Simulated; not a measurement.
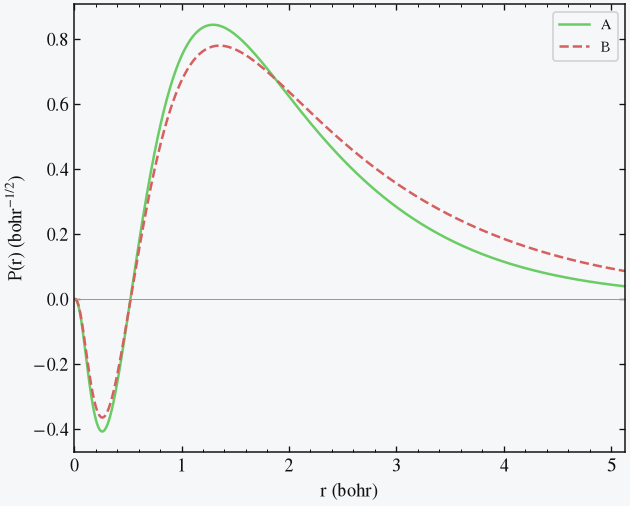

Atomic molybdenum (Mo) was computed in two configurations: [Kr] 4d2 5s1 5p3; [Kr] 4d4 5s1 5p1. The calculation used the in-house radial solver at this level: scalar-relativistic Kohn-Sham, PBE, spin-unpolarised, spherical densities, point nucleus.

The plot shows P(r) = r R(r) of the 4d orbital in both runs (large components where relativistic).

Which curve belongs to which run?

Answer. A is [Kr] 4d2 5s1 5p3 (⟨r⟩ = 1.62 bohr, eigenvalue −13.7 eV); B is [Kr] 4d4 5s1 5p1 (⟨r⟩ = 1.83 bohr, eigenvalue −6.92 eV). The orbital is smaller where the other electrons screen the nucleus less.

Two timed runs behind this needed 0.12 s of wall time each, on one thread (processor not recorded).
